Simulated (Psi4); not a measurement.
# Run report: S3 (charge −2), excited-state calculation

The run: excited-state calculation of S3, charge −2. Method and program: TDDFT (PBE0)/cc-pVTZ, RKS (Psi4 1.11).

The geometry comes from this level: GFN2-xTB.

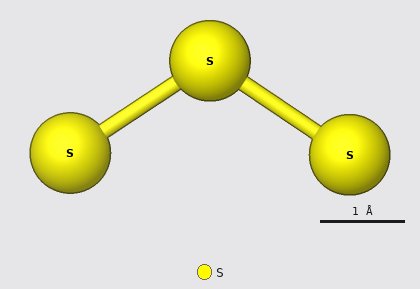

The input geometry (ball-and-stick view, seen on its broad side). Bond lengths as drawn: S–S 2.03 Å.

**Input file (job.py)**
```python
import psi4

psi4.set_memory('1600 MB')
psi4.set_num_threads(1)
psi4.core.set_output_file('psi4.out', False)

molecule = psi4.geometry("""
-2 1
S      1.34848967    -0.30063653     2.95581512
S     -0.76626505     1.19109438     0.12846358
S     -0.58222462    -0.89043895    -3.08427870
units au
symmetry c1
""")

psi4.set_options({
    'basis': 'cc-pVTZ',
    'reference': 'rks',
    'puream': True,
    'scf_type': 'df',
    'dft_radial_points': 99,
    'dft_spherical_points': 590,
    'df_basis_scf': 'def2-universal-jkfit',
    'save_jk': True,
})

from psi4.driver.procrouting.response.scf_response import tdscf_excitations
E, wfn = psi4.energy("pbe0", molecule=molecule, return_wfn=True)
states = tdscf_excitations(wfn, states=4, tda=False)
for k, s in enumerate(states, 1):
    print(f"root {k}: {s['EXCITATION ENERGY'] * 27.211386:.4f} eV  f = {s['OSCILLATOR STRENGTH (LEN)']:.4f}  {s['SYMMETRY']}")
print('E =', round(E, 9))
```

Hardware: 1 thread of Intel Xeon (Sapphire Rapids), 16 GiB of memory available, shared host.

Launched with:
```bash
python job.py
```

**What the program printed**
```
=> Loading Basis Set <=

    Name: CC-PVTZ
    Role: ORBITAL
    Keyword: BASIS

         ---------------------------------------------------------
                                   SCF
                              RKS Reference
                        1 Threads,   1525 MiB Core
         ---------------------------------------------------------

  ==> Geometry <==

    Molecular point group: c1
    Full point group: Cs

    Geometry (in Bohr), charge = -2, multiplicity = 1:

       Center              X                  Y                   Z               Mass
    ------------   -----------------  -----------------  -----------------  -----------------
         S            1.010114035938    -3.102470492905    -0.000000000000    31.972071174400
         S           -1.415688773850    -0.134837413770     0.000000000000    31.972071174400
         S            0.405574737912     3.237307906675    -0.000000000000    31.972071174400

  Running in c1 symmetry.

  Rotational constants: A =      0.62069  B =      0.09285  C =      0.08077 [cm^-1]
  Rotational constants: A =  18607.81322  B =   2783.52332  C =   2421.32052 [MHz]
  Nuclear repulsion =  173.783652772933920

  Charge       = -2
  Multiplicity = 1
  Electrons    = 50
  Nalpha       = 25
  Nbeta        = 25

  ==> Algorithm <==

  SCF Algorithm Type is DF.
  DIIS enabled.
  MOM disabled.
  Fractional occupation disabled.
  Guess Type is SAD.
  Energy threshold   = 1.00e-06
  Density threshold  = 1.00e-06
  Integral threshold = 1.00e-12

  ==> Primary Basis <==

  Basis Set: CC-PVTZ
    Blend: CC-PVTZ
    Number of shells: 36
    Number of basis functions: 102
    Number of Cartesian functions: 117
    Spherical Harmonics?: true
    Max angular momentum: 3

  ==> DFT Potential <==

   => LibXC <=

    Version 7.1.2

   => Composite Functional: PBE0 <=

    PBE0 Hyb-GGA Exchange-Correlation Functional

    Deriv               =              1
    GGA                 =           TRUE
    Meta                =          FALSE

    Exchange Hybrid     =           TRUE
    MP2 Hybrid          =          FALSE

   => Exchange Functionals <=

    0.7500   Perdew, Burke & Ernzerhof

   => Exact (HF) Exchange <=

    0.2500               HF

   => Correlation Functionals <=

    1.0000   Perdew, Burke & Ernzerhof

   => LibXC Density Thresholds  <==

    XC_HYB_GGA_XC_PBEH:  1.00E-15

   => Molecular Quadrature <=

    Radial Scheme          =       TREUTLER
    Pruning Scheme         =           NONE
    Nuclear Scheme         =       TREUTLER

    Blocking Scheme        =         OCTREE
    BS radius alpha        =              1
    Pruning alpha          =              1
    Radial Points          =             99
    Spherical Points       =            590
    Total Points           =         159547
    Total Blocks           =           1266
    Max Points             =            256
    Max Functions          =            102
    Weights Tolerance      =       1.00E-15

   => Loading Basis Set <=

    Name: DEF2-UNIVERSAL-JKFIT
    Role: JKFIT
    Keyword: DF_BASIS_SCF

  ==> Integral Setup <==

  DFHelper Memory: AOs need 0.033 GiB; user supplied 0.700 GiB.
  SCF_SUBTYPE=INCORE selected. In-core MEM_DF algorithm will be used.
  Using in-core AOs.

  ==> MemDFJK: Density-Fitted J/K Matrices <==

    J tasked:                   Yes
    K tasked:                   Yes
    wK tasked:                   No
    Memory [MiB]:               716
    Algorithm:                 Core
    Schwarz Cutoff:           1E-12
    Mask sparsity (%):       0.0000
    Fitting Condition:        1E-10

   => Auxiliary Basis Set <=

  Basis Set: DEF2-UNIVERSAL-JKFIT
    Blend: DEF2-UNIVERSAL-JKFIT
    Number of shells: 114
    Number of basis functions: 384
    Number of Cartesian functions: 465
    Spherical Harmonics?: true
    Max angular momentum: 4

  Cached 100.0% of DFT collocation blocks in 0.418 [GiB].

  Minimum eigenvalue in the overlap matrix is 3.4045583101E-03.
  Reciprocal condition number of the overlap matrix is 8.5672165624E-04.
    Using symmetric orthogonalization.

  ==> Pre-Iterations <==

  SCF Guess: Superposition of Atomic Densities via on-the-fly atomic UHF (no occupation information).

   -------------------------
    Irrep   Nso     Nmo
   -------------------------
     A        102     102
   -------------------------
    Total     102     102
   -------------------------

  ==> Iterations <==

                           Total Energy        Delta E     RMS |[F,P]|

   @DF-RKS iter SAD: -1193.86937904246247   -1.19387e+03   0.00000e+00
   @DF-RKS iter   1: -1193.91679857584040   -4.74195e-02   6.07743e-03 DIIS/ADIIS
   @DF-RKS iter   2: -1193.93690008317071   -2.01015e-02   5.99013e-03 DIIS/ADIIS
   @DF-RKS iter   3: -1194.14049109484063   -2.03591e-01   7.21282e-04 DIIS/ADIIS
   @DF-RKS iter   4: -1194.14336284285514   -2.87175e-03   2.08873e-04 DIIS/ADIIS
   @DF-RKS iter   5: -1194.14357715632809   -2.14313e-04   9.32925e-05 DIIS
   @DF-RKS iter   6: -1194.14362800023332   -5.08439e-05   1.66719e-05 DIIS
   @DF-RKS iter   7: -1194.14362991228086   -1.91205e-06   1.77129e-06 DIIS
   @DF-RKS iter   8: -1194.14362994279668   -3.05158e-08   4.05453e-07 DIIS
  Energy and wave function converged.

  ==> Post-Iterations <==

   Electrons on quadrature grid:
      Ntotal   =   49.9999997155 ; deviation = -2.845e-07

    Orbital Energies [Eh]
    ---------------------

    Doubly Occupied:

       1A    -88.676237     2A    -88.611577     3A    -88.611570
       4A     -7.629739     5A     -7.570328     6A     -7.570317
       7A     -5.568080     8A     -5.564403     9A     -5.557984
      10A     -5.509097    11A     -5.509088    12A     -5.501702
      13A     -5.501693    14A     -5.500593    15A     -5.500584
      16A     -0.411718    17A     -0.287518    18A     -0.165549
      19A      0.011442    20A      0.033698    21A      0.051420
      22A      0.143720    23A      0.150178    24A      0.156943
      25A      0.213899

    Virtual:

      26A      0.365251    27A      0.401402    28A      0.577836
      29A      0.591578    30A      0.613145    31A      0.632200
      32A      0.641401    33A      0.653599    34A      0.668327
      35A      0.676702    36A      0.687757    37A      0.700273
      38A      0.701513    39A      0.709873    40A      0.726914
      41A      0.780964    42A      0.795221    43A      0.813275
      44A      0.819187    45A      0.895793    46A      0.922750
      47A      0.945121    48A      1.027612    49A      1.031390
      50A      1.057218    51A      1.069595    52A      1.126672
      53A      1.320278    54A      1.337012    55A      1.799450
      56A      1.814792    57A      1.820984    58A      1.824905
      59A      1.881596    60A      1.919174    61A      1.919216
      62A      1.951086    63A      1.978142    64A      1.993640
      65A      1.995678    66A      1.998023    67A      2.016112
      68A      2.031833    69A      2.037078    70A      2.048762
      71A      2.062402    72A      2.074583    73A      2.093716
      74A      2.098589    75A      2.106241    76A      2.110031
      77A      2.122438    78A      2.122653    79A      2.179298
      80A      2.190853    81A      2.258721    82A      2.314505
      83A      2.316098    84A      2.332342    85A      2.365224
      86A      2.366338    87A      2.371335    88A      2.380520
      89A      2.389667    90A      2.406572    91A      2.418714
      92A      2.717401    93A      2.784597    94A      2.864479
      95A      2.866370    96A      2.872243    97A      2.933267
      98A      3.353096    99A      3.595057   100A      3.848233
     101A      4.533915   102A      4.954352

    Final Occupation by Irrep:
              A
    DOCC [    25 ]
    NA   [    25 ]
    NB   [    25 ]

  @DF-RKS Final Energy: -1194.14362994279668

   => Energetics <=

    Nuclear Repulsion Energy =            173.7836527729339196
    One-Electron Energy =               -2017.6980836666782579
    Two-Electron Energy =                 708.0140944865107713
    DFT Exchange-Correlation Energy =     -58.2432935355629908
    Empirical Dispersion Energy =           0.0000000000000000
    VV10 Nonlocal Energy =                  0.0000000000000000
    Total Energy =                      -1194.1436299427966787

Computation Completed

Properties will be evaluated at   0.000000,   0.000000,   0.000000 [a0]

Properties computed using the SCF density matrix

 Multipole Moments:

 ------------------------------------------------------------------------------------
     Multipole            Electronic (a.u.)      Nuclear  (a.u.)        Total (a.u.)
 ------------------------------------------------------------------------------------

 L = 1.  Multiply by 2.5417464519 to convert [e a0] to [Debye]
 Dipole X            :         -0.5961055           -0.0000000           -0.5961055
 Dipole Y            :         -0.0565004            0.0000000           -0.0565004
 Dipole Z            :          0.0000000            0.0000000            0.0000000
 Magnitude           :                                                    0.5987771

 ------------------------------------------------------------------------------------

	total time  =          6 seconds =       0.10 minutes

******************************************************************************************
**********                               WARNING                                **********
**********       The names of excited state variables changed between 1.5       **********
**********     and 1.6. For a quick solution, remove the symmetry specifier     **********
**********   from the variable name. For full details, see 'Notes on Psivars'   **********
**********                        in the documentation.                         **********
******************************************************************************************

         ---------------------------------------------------------
                         TDSCF excitation energies
         ---------------------------------------------------------

  ==> Options <==

     Residual threshold  : 1.0000e-04
     Initial guess       : denominators
     Reference           : RHF
     Solver type         : RPA (Hamiltonian)

  ==> Requested Excitations <==

      4 singlet states with A symmetry

  ==> Seeking the lowest 4 singlet states with A symmetry

                        Generalized Hamiltonian Solver

  ==> Options <==

    Max number of iterations        = 60
    Eigenvector tolerance           = 1.0000e-04
    Max number of expansion vectors = 800

  => Iterations <=
                              Max[D[value]]     Max[|R|]   # vectors
  HamiltonianSolver iter   1:   1.69810e-01  1.47467e-01     16
  HamiltonianSolver iter   2:   5.38444e-03  3.77170e-02     24
  HamiltonianSolver iter   3:   2.58421e-04  9.05220e-03     32
  HamiltonianSolver iter   4:   1.35141e-05  2.50384e-03     40
  HamiltonianSolver iter   5:   1.10857e-06  6.51182e-04     48
  HamiltonianSolver iter   6:   6.30220e-08  1.37124e-04     52
  HamiltonianSolver iter   7:   2.32099e-09  7.26859e-05     54      Converged

******************************************************************************************
**********                               WARNING                                **********
**********  Length-gauge rotatory strengths are **NOT** gauge-origin invariant  **********
******************************************************************************************

                                    Excitation Energy         Total Energy        Oscillator Strength             Rotatory Strength
     #   Sym: GS->ES (Trans)        au              eV              au          au (length)    au (velocity)    au (length)    au (velocity)
    ---- -------------------- --------------- --------------- --------------- --------------- --------------- --------------- ---------------
     1        A->A (1 A)       0.09900         2.69403        -1194.04463      0.0026          0.0062         -0.0000         -0.0000
     2        A->A (1 A)       0.13257         3.60755        -1194.01106      0.0000          0.0000         -0.0000         -0.0000
     3        A->A (1 A)       0.16188         4.40510        -1193.98175      0.0390          0.0380          0.0000          0.0000
     4        A->A (1 A)       0.16458         4.47852        -1193.97905      0.0118          0.0203          0.0000          0.0000

Contributing excitations and de-excitations
Only contributions with abs(coeff) > 1.00e-01 will be printed:

Excited State    1 (1 A):   0.09900 au   460.22 nm f = 0.0026
  Sums of squares: Xssq =  1.003694e+00; Yssq =  3.693544e-03; Xssq - Yssq =  1.000000e+00
     25a  ->  26a     0.998846 (99.769%)

Excited State    2 (1 A):   0.13257 au   343.68 nm f = 0.0000
  Sums of squares: Xssq =  1.001905e+00; Yssq =  1.905463e-03; Xssq - Yssq =  1.000000e+00
     22a  ->  26a     0.112449 ( 1.264%)
     25a  ->  27a     0.992293 (98.465%)

Excited State    3 (1 A):   0.16188 au   281.46 nm f = 0.0390
  Sums of squares: Xssq =  1.003356e+00; Yssq =  3.355890e-03; Xssq - Yssq =  1.000000e+00
     23a  ->  27a     0.300040 ( 9.002%)
     24a  ->  26a    -0.951813 (90.595%)

Excited State    4 (1 A):   0.16458 au   276.84 nm f = 0.0118
  Sums of squares: Xssq =  1.002918e+00; Yssq =  2.918414e-03; Xssq - Yssq =  1.000000e+00
     23a  ->  26a    -0.992711 (98.548%)
     24a  ->  27a     0.107579 ( 1.157%)

******************************************************************************************
**********                               WARNING                                **********
**********       The names of excited state variables changed between 1.5       **********
**********     and 1.6. For a quick solution, remove the symmetry specifier     **********
**********   from the variable name. For full details, see 'Notes on Psivars'   **********
**********                        in the documentation.                         **********
******************************************************************************************
```

**Standard output**
```
root 1: 2.6940 eV  f = 0.0026  A
root 2: 3.6075 eV  f = 0.0000  A
root 3: 4.4051 eV  f = 0.0390  A
root 4: 4.4785 eV  f = 0.0118  A
E = -1194.143629943
```

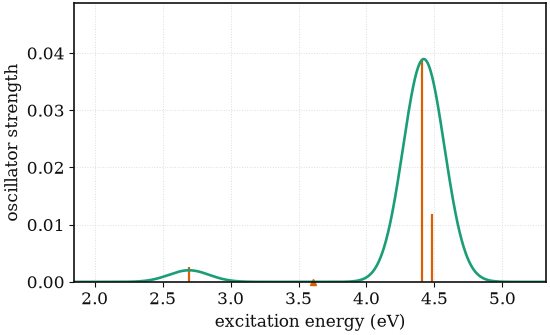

Computed excitations as sticks (degenerate states added up, dark ones marked on the axis), with a Gaussian envelope of 0.35 eV full width at half maximum, scaled to the tallest. Of the 4 states the lowest lies at 2.69 eV (f = 0.003); the strongest line is at 4.41 eV, or 281 nm (f = 0.039).

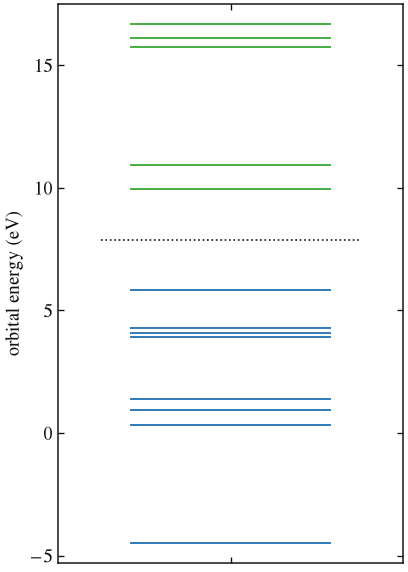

Orbital energies near the frontier; the dotted line parts filled from empty levels, and levels within 0.02 eV of each other stand side by side. Highest filled 5.82 eV, lowest empty 9.94 eV, 4.12 eV apart.

**Summary**

| quantity | value |
| --- | --- |
| outcome | converged |
| total energy | −1194.143630 hartree |
| basis functions | 102 |
| HOMO | 5.82 eV |
| LUMO | 9.94 eV |
| lowest excitation | 2.69 eV |
| wall time | 27 s |
| peak memory | 0.75 GiB |

The record of the run, not the program, notes: unbound anion.
